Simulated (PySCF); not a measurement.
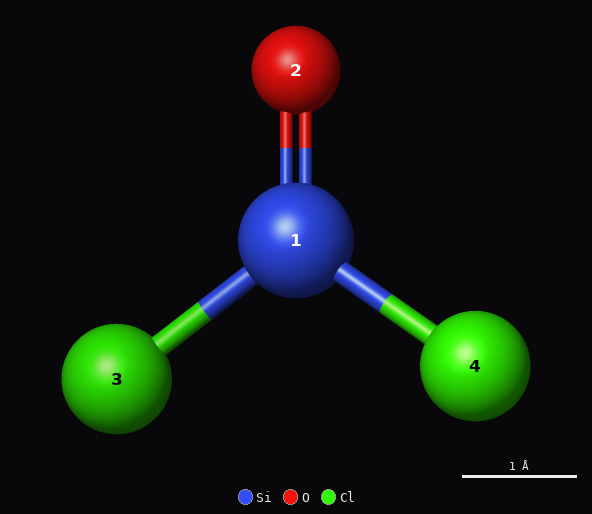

Numbered structure. The geometry was computed by an optimisation with PBE0/def2-TZVP.

How are the neighbours of atom 1 arranged?

Si1 has 3 neighbours (O2 at 1.51, Cl3 at 2.01, Cl4 at 2.01 Å); the arrangement is trigonal planar.

Timing: the calculation behind this (4 atoms in its input) took 58 s of wall time on 4 threads (processor not recorded).
